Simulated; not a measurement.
CdS (slab)

```yaml
crystal:
  lattice:
    - [4.23087, 0.00000, 0.00000]
    - [-2.11543, 3.66404, 0.00000]
    - [0.00000, 0.00000, 17.51134]
  atoms:
    - { symbol: Cd, position: [0.33333, 0.66667, 0.27094] }
    - { symbol: S, position: [0.66667, 0.33333, 0.25698] }
    - { symbol: Cd, position: [0.77778, 0.88889, 0.46685] }
    - { symbol: S, position: [0.44444, 0.22222, 0.48062] }
```

These are results of DFT PBE+D3(BJ), scalar-relativistic, plane waves, PAW, not measurements.

The density is the valence pseudo-density of a PAW calculation; it isn't the true density close to the nuclei.

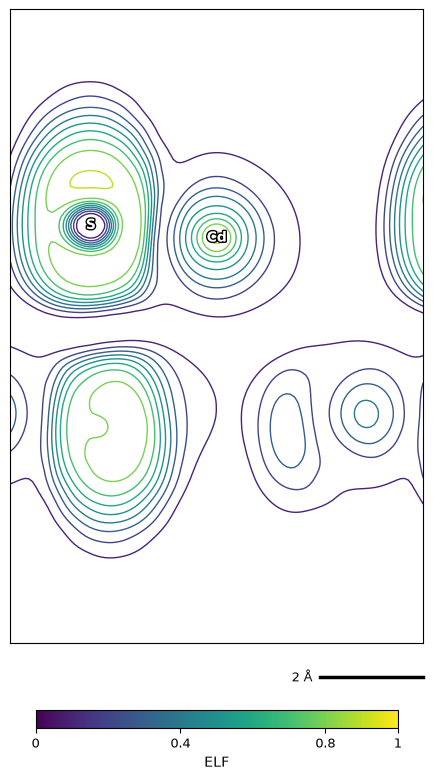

Figure 1. Electron localisation function on the (110) plane of the calculation cell, a cut from vacuum to vacuum.

What do the fields say about this system?

The plane passes through Cd and S nuclei.
Atoms just off the plane (Cd, 0.7 Å away and S, 0.7 Å away) can leave unmarked features too.
Cd–S (2.45 Å): the ELF peaks at about 0.85 in the valence shell of S, 0.8 Å from its nucleus, and is about 0.35 at the midpoint.
The ELF also peaks beside S, away from the bonds: lone-pair regions.
The features right at Cd lie inside the PAW spheres, where the map follows smoothed inner orbitals and isn't to be read closely.

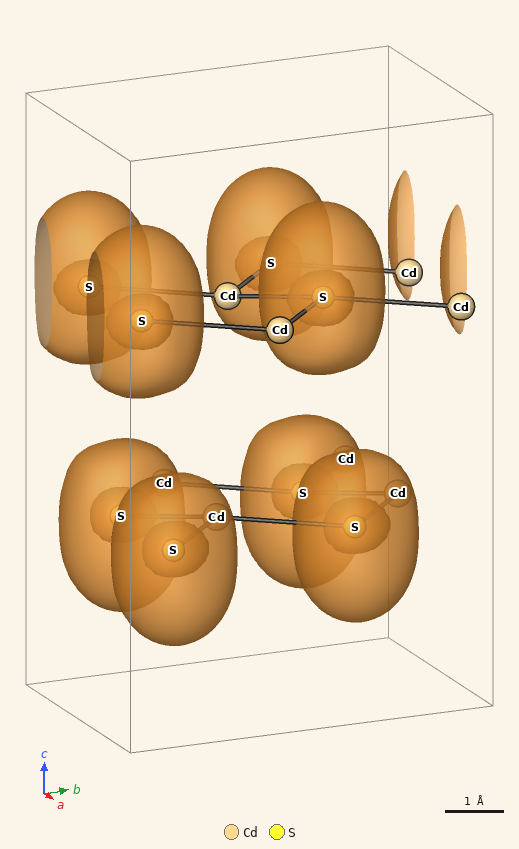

Figure 2. Isosurface of the ELF at 0.7 (orange), seen slightly off an axis. Only the valence region is drawn (cores and ρ < 0.01 e/Å³ removed). Sticks mark near contacts.

Identify the bonds, lone pairs and shells in this picture.

The ELF exceeds this value in two regions wrapped around S (the valence shell of each), counted in one cell of 4 atoms. Counts are for one cell; the picture repeats the cell along the surface.

Does the calculation give a band gap?

It is gapped, with a Kohn–Sham gap of 1.2 eV on the k-point mesh, an upper bound to the gap of this method.

The PBE+D3(BJ) relaxation behind this (4 atoms in its input) needed 2.3 min of wall time on one thread of Arm Neoverse V1, with a peak memory of 0.51 GiB. Command: `dft run input.yaml --threads 1 --pin off --max-ram 3072MiB --backend cpu --events-out ev --progress --plain --runs-dir out`. The host was shared, so the time is rough. The program was a development build.
